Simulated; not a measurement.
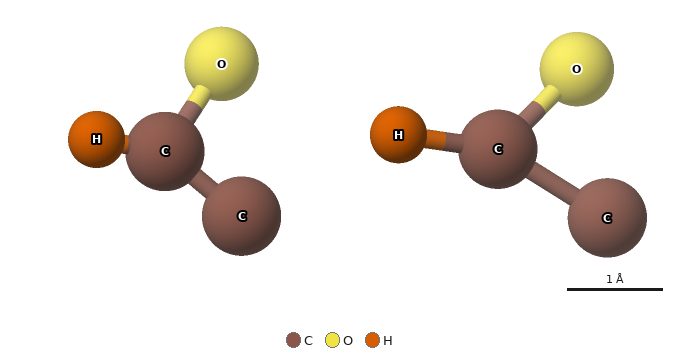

Two geometries of C2HO (multiplicity 2), drawn at one scale. One is the start of a relaxation, the other its converged end. Style: ball-and-stick. Shown at a tilt.

All numbers below come from an electronic-structure code, UKS PBE-D4/def2-SVP. Settings: force threshold 0.03 eV/Å; at most 250 steps.

### Which of the two is the end point?

The right one is the relaxed one. It is one of the separated reactants of a reaction. The H atom moves most after the best rigid fit: 0.41 Å. By element the largest moves are H 0.41 Å, C 0.30 Å, O 0.18 Å. Among the contacts that change: C–H 0.759 → 1.102 Å, C–C 1.057 → 1.369 Å, C–O 1.219 → 1.321 Å. Bond angles that change, for instance: C–C–O 95.4° → 76.0°, O–C–H 117.2° → 129.4°, C–C–H 147.4° → 154.6°. Over 6 geometry steps the energy falls by 214.5 kcal/mol. The largest force component goes from 33 to 0.03 eV/Å.

The run behind this (4 atoms in its input) took 4.8 s on 2 threads of Arm Neoverse V2. Command: `dft run in.yaml --threads 2 --pin off --events-out ev --progress --plain --max-ram 4352MiB`. The host was shared, and the program was a development build.
